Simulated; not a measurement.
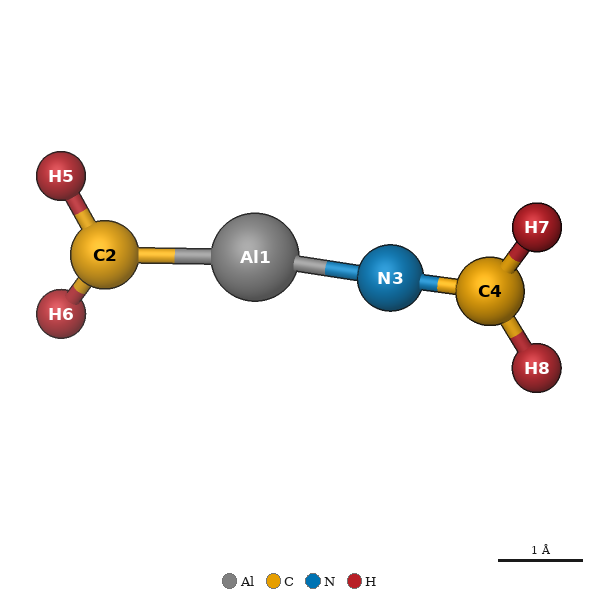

Numbered structure. The geometry was computed by an optimisation with PBE0-D4/def2-TZVP. No frequency run is at hand to confirm it as a minimum.

Estimate the angles C2–Al1–N3, Al1–C2–H5, H5–C2–H6, Al1–N3–C4, N3–C4–H7, H7–C4–H8.

```json
{"angle": "C2–Al1–N3", "degrees": "162.2"}
{"angle": "Al1–C2–H5", "degrees": "119.4"}
{"angle": "H5–C2–H6", "degrees": "113.8"}
{"angle": "Al1–N3–C4", "degrees": "177.3"}
{"angle": "N3–C4–H7", "degrees": "122.3"}
{"angle": "H7–C4–H8", "degrees": "115.4"}
```

The PBE0-D4/def2-TZVP run behind this (8 atoms in its input) took 27 s of wall time on 2 threads of Intel Xeon Platinum 8488C. The host was shared with other jobs. The program was a development build.
